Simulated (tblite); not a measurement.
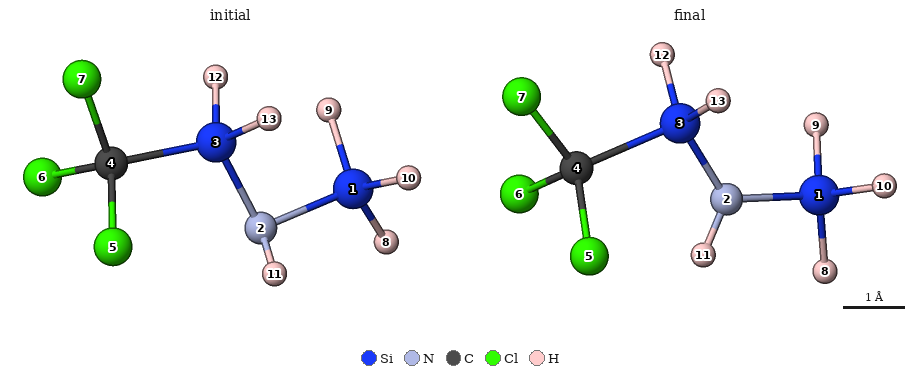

The structure of CH₆Cl₃NSi₂ before (left) and after (right) a relaxation, at one scale.

Style: ball-and-stick. Shown from a free direction.

These are results of GFN2-xTB geometry optimisation, gas phase in tblite, not measurements. 

Question: What changed between the two?

Answer: The energy falls by 0.710 eV in 59 geometry steps. The largest move after the best rigid fit is that of H11, 0.77 Å. Largest moves by element: H 0.77 Å, N 0.50 Å, Cl 0.44 Å, Si 0.35 Å, C 0.14 Å. Among the contacts that change: N2–Si3 1.798 → 1.711 Å, Si3–C4 1.865 → 1.937 Å, Si1–N2 1.814 → 1.747 Å, N2–H11 1.041 → 1.008 Å. Among the angles between lasting bonds that change: Si1–N2–Si3 104.2° → 127.4°, N2–Si3–H13 107.9° → 115.5°, N2–Si3–C4 112.1° → 104.5°. Cost: 1 s on 1 thread of Arm Neoverse N1, on a shared host.
